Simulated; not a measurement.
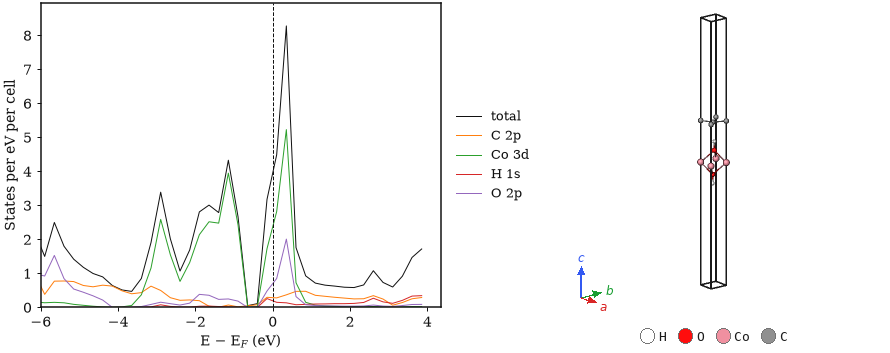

Density of states of CoH₂C₂O₂, space group P3m1, 7 atoms in the cell, beside the structure. DFT with PBEsol, PAW plane waves, no spin polarisation, 15×15×2 k mesh, Gaussian smearing of 0.023 eV. Energies are counted from the Fermi level. The partial curves are projected on Löwdin-orthogonalised atomic shells; they sum to less than the total at higher energies, where shells without a projector contribute.

It is a metal. The density of states at the Fermi level isn't well fixed here: it changes fast, and within 0.3 eV it runs from 1.3 to 7.5 per eV and cell. The tallest peak in the window is at 0.3 eV; by projected weight it is Co 3d (65 %) and O 2p (25 %).

The run has no spin polarisation, so a magnetic state may lie lower. The structure was built from a prototype or by substitution, so it need not be a known phase. The atoms aren't at rest in this cell (largest force 4.0 eV/Å), so the relaxed material can differ.

Run time: the run behind this (7 atoms in its input) took 24 s on one thread (processor not recorded). The program was a development build.
